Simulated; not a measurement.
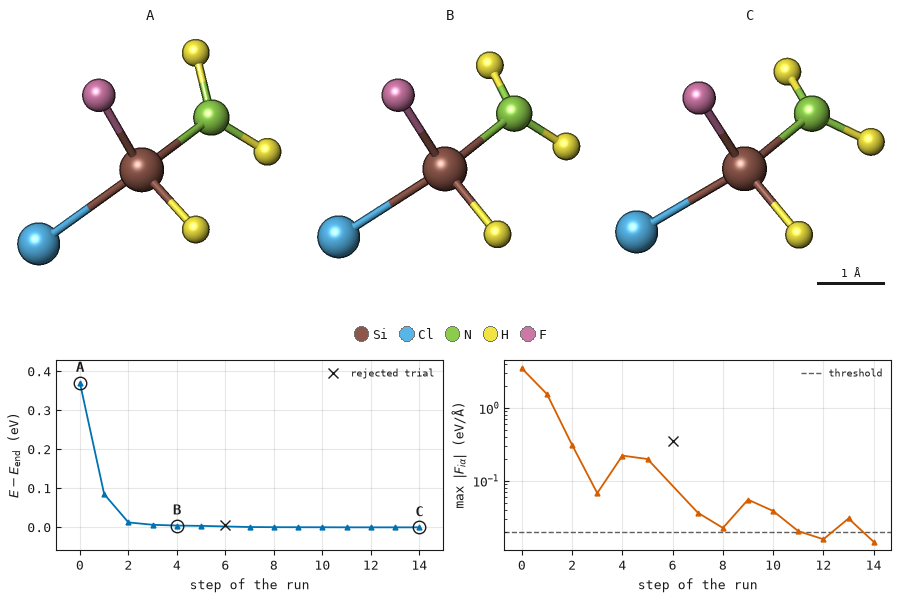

Frames of a relaxation of SiNH$_{3}$ClF, marked on the history of the run. Style: ball-and-stick. Shown from a free direction.

The run prepares the start of a later molecular dynamics calculation, from a guessed geometry.

Computed with RKS PBE-D4/def2-SVP. Set-up: no spin polarisation; force threshold 0.02 eV/Å; at most 40 steps.

**Describe the path.**

After 13 accepted moves (14 points after the start) the energy has fallen by 0.371 eV. The largest force component goes from 3.5 to 0.015 eV/Å. The line search rejected the trial step at point 6 of the run, counted from 0. The forces were under the threshold at step 12 (counted from 0), but the run went on from there. The largest move after the best rigid fit is that of an H atom, 0.40 Å. Largest moves by element: H 0.40 Å, Cl 0.18 Å, N 0.13 Å, F 0.07 Å, Si 0.07 Å. Some distances before and after: N–Si 1.820 → 1.711 Å, Cl–Si 2.130 → 2.079 Å, F–Si 1.589 → 1.632 Å, H–N 1.060 → 1.022 Å. Among the angles between lasting bonds that change: H–N–H 120.0° → 112.0°, Cl–Si–F 109.5° → 104.1°, Cl–Si–N 109.5° → 113.9°. From step 0 to 4: an H atom moves most (0.24 Å), energy −0.366 eV. From step 4 to 14: an H atom moves most (0.16 Å), energy −0.005 eV.

| step | E − E(0), eV | largest force component, eV/Å | note |
| --- | --- | --- | --- |
| 0 | 0.0000 | 3.5122 |  |
| 1 | -0.2855 | 1.5571 |  |
| 2 | -0.3580 | 0.3116 |  |
| 3 | -0.3641 | 0.0681 |  |
| 4 | -0.3661 | 0.2231 |  |
| 5 | -0.3669 | 0.1999 |  |
| 6 | -0.3653 | 0.3528 | rejected |
| 7 | -0.3699 | 0.0367 |  |
| 8 | -0.3703 | 0.0226 |  |
| 9 | -0.3704 | 0.0554 |  |
| 10 | -0.3705 | 0.0387 |  |
| 11 | -0.3706 | 0.0205 |  |
| 12 | -0.3707 | 0.0158 |  |
| 13 | -0.3707 | 0.0305 |  |
| 14 | -0.3707 | 0.0146 |  |

Time and hardware: the PBE-D4/def2-SVP relaxation behind this (7 atoms in its input) took 15 s of wall time on 2 threads of Intel Xeon at 2.6 GHz (Ice Lake), with a peak memory of 0.16 GiB. The command was `dft run input.yaml --threads 2 --pin off --max-ram 3072MiB --backend cpu --events-out ev --progress --plain --runs-dir out`. The host was shared, and the program was a development build.
